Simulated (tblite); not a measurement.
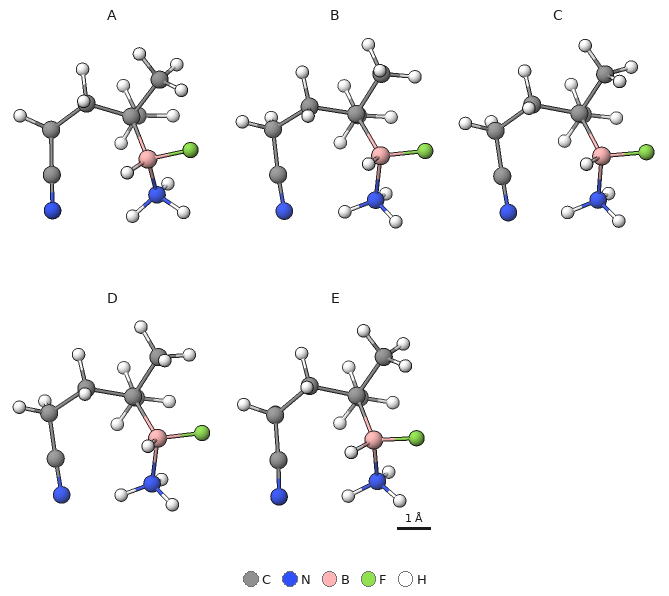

5 geometries from one relaxation of C6H14BFN2, in shuffled order. A ball-and-stick model, seen face on.

Method: tblite 0.8.0, GFN2-xTB geometry optimisation, gas phase. 

### Order the frames from highest to lowest energy.

A, E, C, D, B. They are steps 0, 24, 48, 57, 99, at +1.083 eV, +0.237 eV, +0.126 eV, +0.068 eV relative to the last. An H atom moves most after the best rigid fit: 1.00 Å. Largest moves by element: H 1.00 Å, N 0.86 Å, F 0.69 Å, C 0.48 Å, B 0.32 Å. Some distances before and after: B–N 1.534 → 1.650 Å, B–C 1.574 → 1.658 Å, B–F 1.483 → 1.400 Å, C–C 1.473 → 1.541 Å. Among the angles between lasting bonds that change: F–B–H 104.6° → 110.8°, B–N–H 114.0° → 108.2°, H–C–H 113.3° → 107.8°. Groups turn about C–C by about 60°, B–N by about 20°, B–C by about 20°. Over 99 geometry steps the energy falls by 1.083 eV. Cost: 0.73 s on 1 thread of Arm Neoverse V2, with other jobs on the host.
